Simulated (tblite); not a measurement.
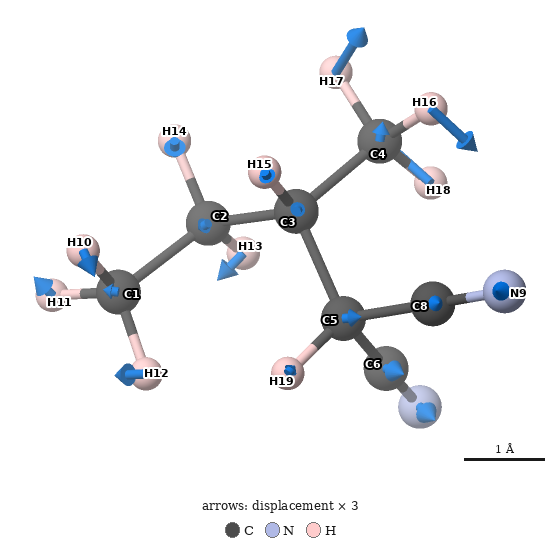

A relaxation of C7H10N2. The starting structure is drawn; blue arrows show the displacements, 3 times their true length. The two geometries are superimposed by the best rigid fit.

The picture is a ball-and-stick view, seen at a tilt.

These are results of GFN2-xTB geometry optimisation, gas phase in tblite, not measurements. 

Which element moves most?

Answer. Hydrogen: up to 0.36 Å, against 0.14 Å for nitrogen.

Describe the change and its energy.

Answer. An H atom moves most after the best rigid fit: 0.36 Å. Largest moves by element: H 0.36 Å, N 0.14 Å, C 0.12 Å. Among the contacts that change: C–C 1.496 → 1.552 Å, C–H 1.137 → 1.092 Å, C–C 1.489 → 1.532 Å, C–C 1.485 → 1.448 Å. Bond angles that change, for instance: C–C–H 112.2° → 107.1°, C–C–C 106.5° → 110.7°, H–C–H 112.4° → 108.4°. The energy falls by 11.4 kcal/mol in 76 geometry steps. The run took 0.52 s on 1 thread of Arm Neoverse V1 (shared host).
